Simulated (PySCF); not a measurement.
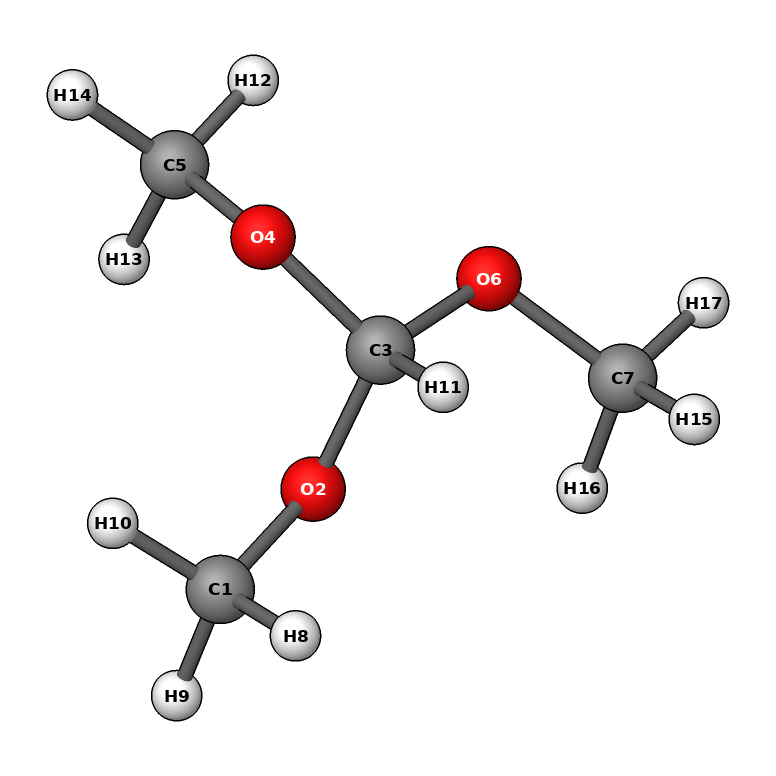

The questions are on IAO charges. Computed geometry: PBE0-D3(BJ)/def2-SVP optimisation. No frequency run is at hand to confirm it as a minimum. Level of theory: PBE0/pcSseg-1, gas phase (PySCF 2.14.0).

### Which atom carries the highest charge (most positive or least negative)?

C3 (0.45 e).

### And the lowest?

O2 (−0.41 e).

List the IAO charges.

```json
{"atom": "C1", "value (e)": "−0.20"}
{"atom": "O2", "value (e)": "−0.41"}
{"atom": "C3", "value (e)": "0.45"}
{"atom": "O4", "value (e)": "−0.39"}
{"atom": "C5", "value (e)": "−0.21"}
{"atom": "O6", "value (e)": "−0.38"}
{"atom": "C7", "value (e)": "−0.20"}
{"atom": "H8", "value (e)": "0.12"}
{"atom": "H9", "value (e)": "0.16"}
{"atom": "H10", "value (e)": "0.13"}
{"atom": "H11", "value (e)": "0.10"}
{"atom": "H12", "value (e)": "0.14"}
{"atom": "H13", "value (e)": "0.13"}
{"atom": "H14", "value (e)": "0.15"}
{"atom": "H15", "value (e)": "0.12"}
{"atom": "H16", "value (e)": "0.14"}
{"atom": "H17", "value (e)": "0.16"}
```

Cost: the PBE0/pcSseg-1 NMR shielding run behind this (17 atoms in its input) took 21 s on one thread (processor not recorded).
